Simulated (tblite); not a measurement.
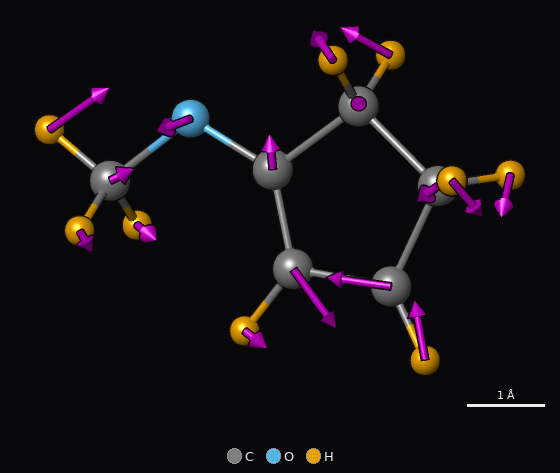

A relaxation of C$_{6}$H$_{9}$O (multiplicity 2). The starting structure is drawn; purple arrows show the displacements, magnified 30 times. The two geometries are superimposed by the best rigid fit.

The picture is a ball-and-stick view, seen at a tilt.

Level of theory: GFN2-xTB geometry optimisation, gas phase (tblite 0.8.0). 

What happened in the run?

The atom that moves furthest after the best rigid fit is an H atom (0.037 Å). Largest moves by element: H 0.037 Å, C 0.033 Å, O 0.021 Å. Some distances before and after: C–C 1.429 → 1.377 Å, C–C 1.334 → 1.380 Å, C–O 1.439 → 1.407 Å, C–H 1.108 → 1.093 Å. Among the angles between lasting bonds that change: C–C–H 125.6° → 123.1°, H–C–H 109.2° → 106.7°. Over 15 geometry steps the energy falls by 12.3 kJ/mol. The run took 0.06 s on 1 thread of Arm Neoverse V2 (shared host).
